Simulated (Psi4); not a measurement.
# B3LYP/6-31G(d) (spherical functions) run of C3H3NS (thiazole)

Aim: the vertical singlet–triplet gap of C3H3NS (thiazole) at B3LYP/6-31G* (spherical functions), from 2 runs. 

The calculation is run with Psi4 1.11.

1 further run of the same task is left out (set aside as unsound or not needed).

**1. The system as given**

The species is C3H3NS (8 atoms), meant as a singlet with charge 0. As SMILES, `c1cscn1`. The coordinates come from a PBE0-D4/def2-TZVP relaxation.

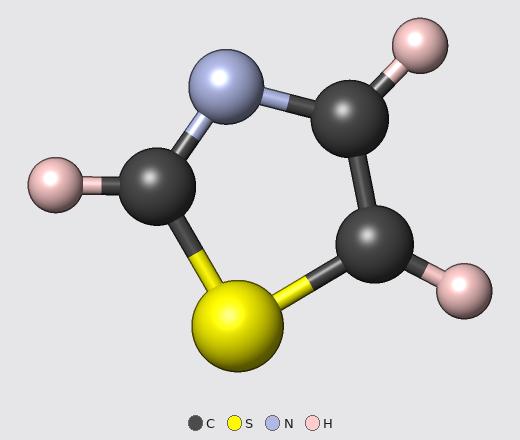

Viewed from a chosen angle; carbon dark grey, sulfur yellow, nitrogen light blue, hydrogen pink.

**2. Energy and gradient at B3LYP/6-31G(d) (spherical functions)**

c3h3ns.xyz reads:

```xyz
8
C3H3NS
C     -0.315900     0.794600     0.466600
C      0.996500     0.480400     0.288700
S      1.117900    -0.982000    -0.578300
C     -0.594400    -1.067400    -0.640100
N     -1.212700    -0.085900    -0.061700
H     -0.675700     1.673200     0.985500
H      1.870300     1.021500     0.615600
H     -1.093800    -1.891400    -1.132100
```

run.py reads:

```python
import psi4

psi4.set_memory(1600000000)
psi4.set_num_threads(1)
psi4.set_output_file('psi4.out', False)

with open('c3h3ns.xyz') as f:
    atoms = ''.join(f.readlines()[2:])
m = psi4.geometry('0 1\n' + atoms + 'symmetry c1\nno_reorient\nno_com')

options = {'basis': '6-31G*', 'puream': True, 'e_convergence': 1e-09, 'd_convergence': 1e-08, 'scf_type': 'pk', 'dft_radial_points': 99, 'dft_spherical_points': 590}
psi4.set_options(options)

E, wfn = psi4.gradient('B3LYP', molecule=m, return_wfn=True)
psi4.oeprop(wfn, 'LOWDIN_CHARGES', 'DIPOLE', 'MAYER_INDICES', title='B3LYP')
print('gradient / Eh bohr^-1')
print(E.np.round(6))
print(f'energy = {wfn.energy():.10f} Eh')
for k, v in sorted(psi4.core.scalar_variables().items()):
    print(f'{k:45s} {v:18.10f}')
```

Run with:

```
$ python run.py
```

psi4.out:

```text
[...]
  Running in c1 symmetry.
[...]
  Nuclear repulsion =  206.486931293216486
[...]
  Multiplicity = 1
[...]
  Nalpha       = 22
  Nbeta        = 22
[...]
    Number of basis functions: 80
[...]
   @RKS iter   1:  -568.74506702933650    1.97483e-01   9.09749e-03 DIIS/ADIIS
[...]
   @RKS iter  13:  -569.03939963977234   -1.13687e-12   2.77078e-09 DIIS
[...]
    Orbital Energies [Eh]
    ---------------------
    Doubly Occupied:
       1A    -88.900498     2A    -14.333602     3A    -10.241738
       4A    -10.214398     5A    -10.213772     6A     -7.978228
       7A     -5.941003     8A     -5.937468     9A     -5.934928
      10A     -0.970986    11A     -0.807673    12A     -0.746193
      13A     -0.596761    14A     -0.575508    15A     -0.512690
      16A     -0.431959    17A     -0.420192    18A     -0.414530
      19A     -0.369846    20A     -0.288241    21A     -0.274717
      22A     -0.252530
[...]
  @RKS Final Energy:  -569.03939963977234
   => Energetics <=
    Nuclear Repulsion Energy =            206.4869312932164860
    One-Electron Energy =               -1189.4537776573008614
    Two-Electron Energy =                 454.3328607458636270
    DFT Exchange-Correlation Energy =     -40.4054140215515787
    Empirical Dispersion Energy =           0.0000000000000000
    VV10 Nonlocal Energy =                  0.0000000000000000
    Total Energy =                       -569.0393996397723413
[...]
  -Total Gradient:
     Atom            X                  Y                   Z
    ------   -----------------  -----------------  -----------------
       1        0.000981828556    -0.007428668100    -0.004394193058
       2       -0.005520788295    -0.008965868128    -0.005360563149
       3       -0.017110564225     0.012337288811     0.007205640197
       4        0.009054719592     0.006729321988     0.004042199142
       5        0.012377150175    -0.001443883282    -0.000774830373
       6        0.000795014358    -0.001367772566    -0.000812032533
       7       -0.001382511815    -0.001060855300    -0.000631899178
       8        0.000813228218     0.001196406619     0.000723336794
[...]
 Multipole Moments:
 ------------------------------------------------------------------------------------
     Multipole            Electronic (a.u.)      Nuclear  (a.u.)        Total (a.u.)
 ------------------------------------------------------------------------------------
 L = 1.  Multiply by 2.5417464519 to convert [e a0] to [Debye]
 Dipole X            :        -18.3469872           18.9265520            0.5795648
 Dipole Y            :         26.9578511          -26.9558093            0.0020418
 Dipole Z            :         16.1140104          -16.1089704            0.0050401
 Magnitude           :                                                    0.5795903
[...]
```

The script printed:

```text
gradient / Eh bohr^-1
[[ 0.000982 -0.007429 -0.004394]
 [-0.005521 -0.008966 -0.005361]
 [-0.017111  0.012337  0.007206]
 [ 0.009055  0.006729  0.004042]
 [ 0.012377 -0.001444 -0.000775]
 [ 0.000795 -0.001368 -0.000812]
 [-0.001383 -0.001061 -0.000632]
 [ 0.000813  0.001196  0.000723]]
energy = -569.0393996398 Eh
CURRENT ENERGY                                   -569.0393996398
CURRENT REFERENCE ENERGY                         -569.0393996398
DD SOLVATION ENERGY                                 0.0000000000
DFT FUNCTIONAL TOTAL ENERGY                      -569.0393996398
DFT TOTAL ENERGY                                 -569.0393996398
DFT VV10 ENERGY                                     0.0000000000
DFT XC ENERGY                                     -40.4054140216
GRID ELECTRONS ALPHA                               22.0000000060
GRID ELECTRONS BETA                                22.0000000060
GRID ELECTRONS TOTAL                               44.0000000119
NUCLEAR REPULSION ENERGY                          206.4869312932
ONE-ELECTRON ENERGY                             -1189.4537776573
PCM POLARIZATION ENERGY                             0.0000000000
PE ENERGY                                           0.0000000000
SCF ITERATION ENERGY                             -569.0393996398
SCF ITERATIONS                                     13.0000000000
SCF TOTAL ENERGY                                 -569.0393996398
TWO-ELECTRON ENERGY                               454.3328607459
XC GRID RADIAL POINTS                              99.0000000000
XC GRID SPHERICAL POINTS                          590.0000000000
XC GRID TOTAL POINTS                           437087.0000000000
```

Wall time 21 s (1 thread of Intel Xeon Platinum 8488C (Sapphire Rapids), shared host); peak memory 0.76 GiB.

**3. The triplet at the same level**

calc.inp reads:

```
memory 1600 mb

molecule m {
  0 3
  C
  C 1 R2
  S 2 R3 1 A3
  C 3 R4 2 A4 1 D4
  N 4 R5 3 A5 2 D5
  H 1 R6 2 A6 3 D6
  H 2 R7 1 A7 6 D7
  H 4 R8 5 A8 1 D8

  R2 = 1.361163
  R3 = 1.704418
  A3 = 109.4639
  R4 = 1.715542
  A4 = 89.42383
  D4 = -0.00079
  R5 = 1.296219
  A5 = 114.98198
  D5 = 0.00024
  R6 = 1.081966
  A6 = 124.80292
  D6 = -179.99337
  R7 = 1.078508
  A7 = 128.73673
  D7 = 0.01365
  R8 = 1.081869
  A8 = 124.01832
  D8 = 179.98931
  symmetry c1
  no_reorient
  no_com
}

set {
  basis                6-31G*
  reference            uks
  puream               true
  e_convergence        1e-09
  d_convergence        1e-08
  scf_type             pk
  dft_radial_points    99
  dft_spherical_points 590
  maxiter              200
}

result, w = gradient("b3lyp", return_wfn=True)
oeprop(w, "WIBERG_LOWDIN_INDICES", "DIPOLE", "MULLIKEN_CHARGES", title="B3LYP")
print_variables()
```

Run with:

```
$ psi4 calc.inp calc.out -n 1
```

calc.out:

```text
[...]
  Running in c1 symmetry.
[...]
  Nuclear repulsion =  206.486917231565343
[...]
  Multiplicity = 3
[...]
  Nalpha       = 23
  Nbeta        = 21
[...]
    Number of basis functions: 80
[...]
   @UKS iter   1:  -568.56872040155372    3.73829e-01   9.31245e-03 ADIIS/DIIS
[...]
   @UKS iter  19:  -568.89278810741200   -1.36424e-12   4.73559e-09 DIIS
[...]
   @S^2 Observed:                2.017835533E+00
[...]
    Orbital Energies [Eh]
    ---------------------
    Alpha Occupied:
       1A    -88.880360     2A    -14.331945     3A    -10.244719
       4A    -10.234752     5A    -10.219731     6A     -7.959718
       7A     -5.922786     8A     -5.918873     9A     -5.916669
      10A     -0.982921    11A     -0.813182    12A     -0.769485
      13A     -0.608702    14A     -0.587250    15A     -0.523362
      16A     -0.441234    17A     -0.440870    18A     -0.423182
      19A     -0.372647    20A     -0.306959    21A     -0.293181
      22A     -0.274340    23A     -0.105948
    Alpha Virtual:
      24A      0.020168    25A      0.026204    26A      0.094501
[...]
  @UKS Final Energy:  -568.89278810741200
   => Energetics <=
    Nuclear Repulsion Energy =            206.4869172315653429
    One-Electron Energy =               -1189.3423652594456144
    Two-Electron Energy =                 454.4097301683153205
    DFT Exchange-Correlation Energy =     -40.4470702478470088
    Empirical Dispersion Energy =           0.0000000000000000
    VV10 Nonlocal Energy =                  0.0000000000000000
    Total Energy =                       -568.8927881074118886
[...]
  -Total Gradient:
     Atom            X                  Y                   Z
    ------   -----------------  -----------------  -----------------
       1       -0.000001250293     0.042784627944     0.131129715354
       2        0.000000897445    -0.017547796615    -0.098668913201
       3       -0.000003636890     0.012109333091    -0.084918183368
       4        0.000002638261     0.054216472942     0.007907131578
       5       -0.000002122615    -0.090494351898     0.041112798559
       6        0.000000832369    -0.000810250172     0.002684672074
       7        0.000001470479    -0.001010374635    -0.000161785395
       8        0.000001174036     0.000750281609     0.000923715231
[...]
 Multipole Moments:
 ------------------------------------------------------------------------------------
     Multipole            Electronic (a.u.)      Nuclear  (a.u.)        Total (a.u.)
 ------------------------------------------------------------------------------------
 L = 1.  Multiply by 2.5417464519 to convert [e a0] to [Debye]
 Dipole X            :          0.0001042           -0.0001672           -0.0000630
 Dipole Y            :         -1.3125879            1.7676560            0.4550681
 Dipole Z            :          1.3486377           -1.0424265            0.3062111
 Magnitude           :                                                    0.5485000
[...]
  Mulliken Charges: (a.u.)
   Center  Symbol    Alpha    Beta     Spin     Total
       1     C     3.21043  2.73056  0.47987  0.05901
       2     C     3.54575  2.78897  0.75679 -0.33472
       3     S     8.01050  7.78553  0.22497  0.20398
       4     C     3.45089  2.70897  0.74192 -0.15986
       5     N     3.60728  3.70005 -0.09277 -0.30732
       6     H     0.40179  0.42907 -0.02728  0.16913
       7     H     0.38521  0.42695 -0.04174  0.18784
       8     H     0.38814  0.42991 -0.04176  0.18195
   Total alpha = 23.00000, Total beta = 21.00000, Total charge =  0.00000
[...]
```

Run time: 39 s. Hardware: 1 thread of Intel Xeon Platinum 8488C (Sapphire Rapids), shared host; peak memory 0.76 GiB.

**4. What came out**

At B3LYP/6-31G* (spherical functions):

| quantity | value |
| --- | --- |
| singlet: total energy | -569.03940 Eh |
| singlet: dipole moment | 1.47 D |
| singlet: HOMO energy | -6.87 eV |
| singlet: LUMO energy | -0.64 eV |
| singlet: HOMO–LUMO gap | 6.23 eV |
| singlet: largest force on an atom | 1.146 eV/Å |
| triplet: total energy | -568.89279 Eh |
| triplet: dipole moment | 1.39 D |
| triplet: HOMO energy (highest over α and β) | -2.88 eV |
| triplet: ⟨S²⟩ | 2.018 |
| triplet: largest force on an atom | 7.093 eV/Å |
| vertical energy of the triplet above the singlet | 3.990 eV |

What this shows: At this shape the triplet lies 3.99 eV (385 kJ/mol) above the singlet. The largest force (singlet) is 1.15 eV/Å: the shape isn't a stationary point for this species at this level. Mulliken charges (triplet) run from -0.33 on C2 to +0.20 on S3.
